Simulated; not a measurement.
# Amorphous Ge₂Sb₂Te₅ at 5.45 g/cm³: density of states by PBE and r²SCAN

Amorphous Ge₂Sb₂Te₅ at 5.45 g/cm³. The cell has 72 atoms. It was melted and quenched with a machine-learned potential, then relaxed with PBE. The same atoms were then run with PBE and r²SCAN, each at the Γ point alone. Each curve has its zero at its own highest filled level.

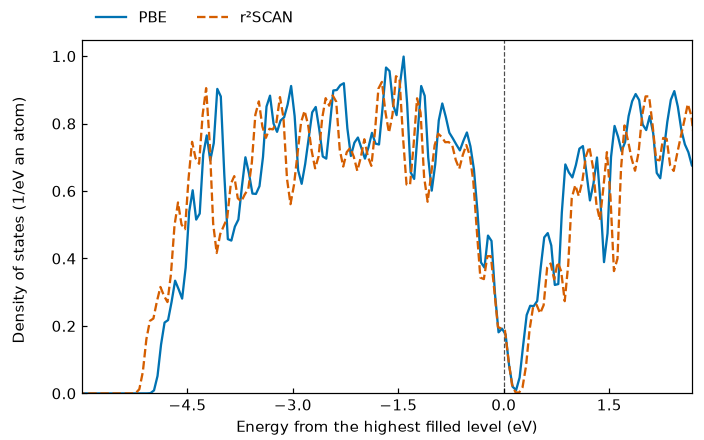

```
functional  gap (eV)
       PBE      0.32
    r²SCAN      0.39
```

From PBE to r²SCAN the gap grows by 0.07 eV, from 0.32 to 0.39 eV. Spin–orbit coupling is left out.

Unless a measurement is named, the values are calculated.

Run times and hardware (SCF and DOS, Ge2Sb2Te5, 72 atoms, k-mesh 1×1×1), all on 4 threads of Arm Neoverse V2, shared host:

| level | cutoff | wall time |
| --- | --- | --- |
| PBE+D3(BJ) | 420 eV | 55 s |
| r2SCAN+D3(BJ) | 500 eV | 1.8 min |
